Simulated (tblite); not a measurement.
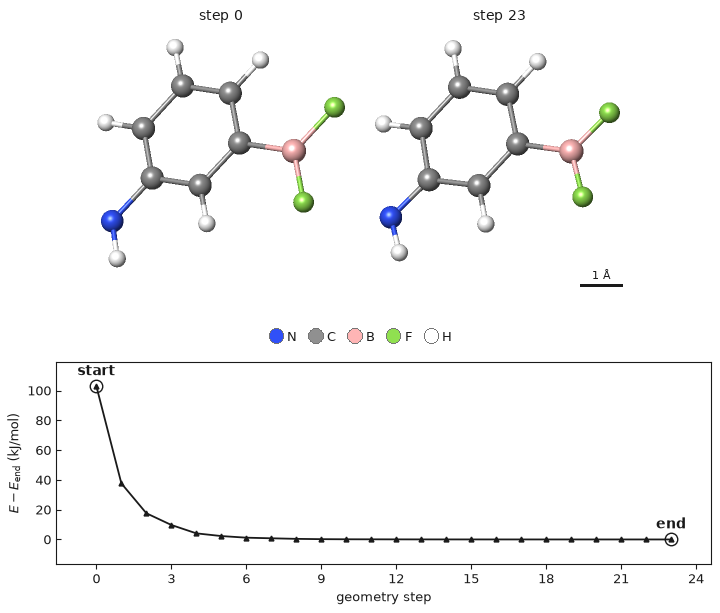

First and last geometry of a relaxation of C6H5BF2N (multiplicity 2), with the history of the run. A ball-and-stick model, seen at a tilt.

Theory: GFN2-xTB geometry optimisation, gas phase (tblite). 

### What do the curves and the structures tell?

It converged. The energy falls by 102.9 kJ/mol in 23 geometry steps. The largest move after the best rigid fit is that of an H atom, 0.18 Å. Largest moves by element: H 0.18 Å, F 0.15 Å, N 0.10 Å, C 0.05 Å, B 0.02 Å. Among the contacts that change: B–F 1.453 → 1.319 Å, C–N 1.426 → 1.305 Å, C–C 1.385 → 1.432 Å, C–C 1.402 → 1.370 Å. Among the angles between lasting bonds that change: C–N–H 122.8° → 113.6°, N–C–C 119.6° → 125.0°, F–B–F 119.1° → 114.2°. The run took 0.13 s on 1 thread of Arm Neoverse V2, with other jobs on the host.

```tsv
step	E − E(0), kJ/mol
0	0.00
1	-65.27
2	-85.31
3	-93.19
4	-98.82
5	-100.63
6	-101.72
7	-102.14
8	-102.51
9	-102.72
10	-102.80
11	-102.83
12	-102.86
13	-102.88
14	-102.90
15	-102.90
16	-102.91
17	-102.91
18	-102.91
19	-102.92
20	-102.92
21	-102.92
22	-102.92
23	-102.92
```
